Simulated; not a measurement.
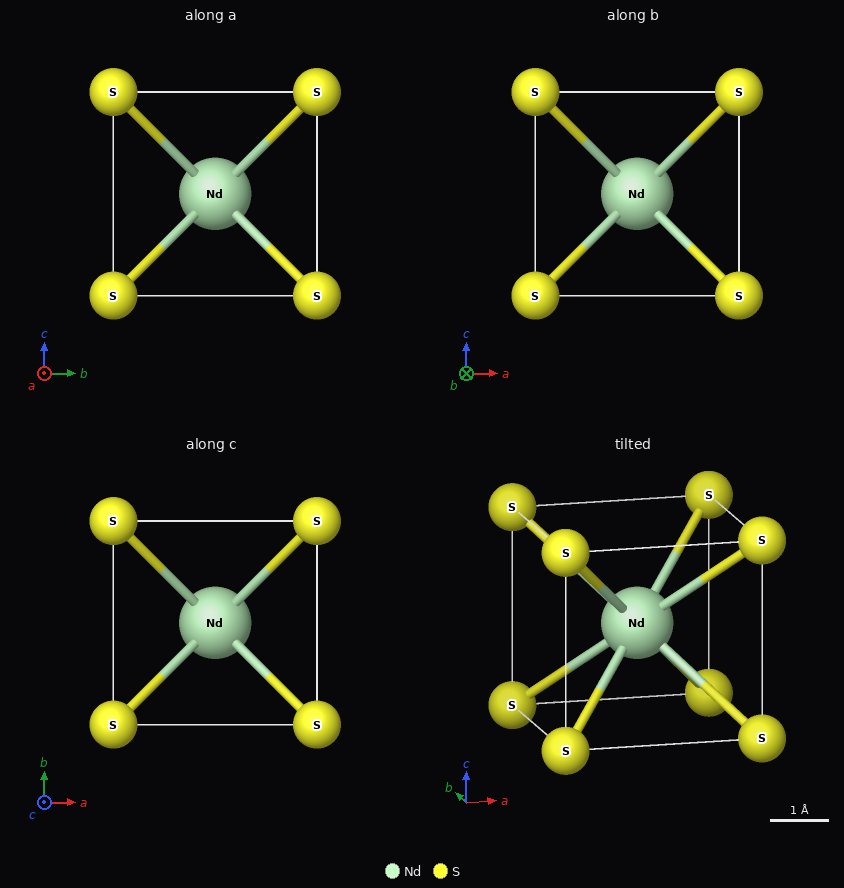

This ball-and-stick model is shown along the a axis, along the b axis, along the c axis and slightly off an axis. The wireframe shows the conventional unit cell.

Lattice parameters: a = 3.5499 Å, b = 3.5499 Å, c = 3.5499 Å, α = 90.000°, β = 90.000°, γ = 90.000°.

> Convert the drawing into a CIF in P1 with every atom of the cell.

```cif
data_structure
_symmetry_space_group_name_H-M 'P 1'
_symmetry_Int_Tables_number 1
_cell_length_a 3.5499
_cell_length_b 3.5499
_cell_length_c 3.5499
_cell_angle_alpha 90.000
_cell_angle_beta 90.000
_cell_angle_gamma 90.000
_cell_volume 44.74
loop_
_atom_site_label
_atom_site_type_symbol
_atom_site_fract_x
_atom_site_fract_y
_atom_site_fract_z
_atom_site_occupancy
Nd1 Nd 0.5000 0.5000 0.5000 1
S1 S 0.0000 0.0000 0.0000 1
```

The model was built from a structure type filled with these elements by a generator (whether the compound takes this form wasn't checked). Earlier steps of the study, as a rule a relaxation of our own, may have changed the cell and positions, so they can lie some per cent off the listed ones. The program was used for an electronic-structure calculation on it.

At this level of theory the run's own cell isn't at rest (stretched, at -4 GPa), so its distances can differ from those at equilibrium, the more so the softer the solid.

The PBEsol single point behind this (4 atoms in its input) took 26 s on 2 threads of Arm Neoverse V2, with a peak memory of 0.64 GiB. Launch command: `dft run input.yaml --threads 2 --pin off --max-ram 2662MiB --backend cpu --events-out ev --progress --plain --runs-dir out`. The host was shared, so the time is rough. The program was a development build.
